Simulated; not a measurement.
# Atomic motion in the optical modes of LaP

LaP, hexagonal, space group P6₃/mmc (No. 194), with a = 5.079 Å and c = 6.016 Å. The arrows show how the atoms move in one of the vibrations at the zone centre; half a period later all arrows turn round. Modes computed with PBE by density-functional perturbation theory on 3 × 3 × 2 wavevectors (a plane-wave cutoff of 420 eV and 9 × 9 × 6 k-points), at the computed lattice constants.

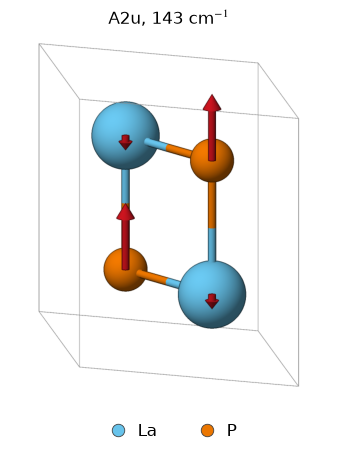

The A2u mode at 143 cm⁻¹: P has 82 % of the kinetic energy. It absorbs infrared light. For polar vibrations these are the transverse frequencies; the longitudinal partner, which the crystal's own electric field lifts, lies higher.

This is a hypothetical crystal: its structure was drawn up for calculations, not measured.

Measured cost: 7.1 min on 4 threads of Arm Neoverse V1, shared host (DFPT phonons, PBE, LaP, 4 atoms, k-mesh 9×9×6, cutoff 420 eV, q-mesh 3×3×2).
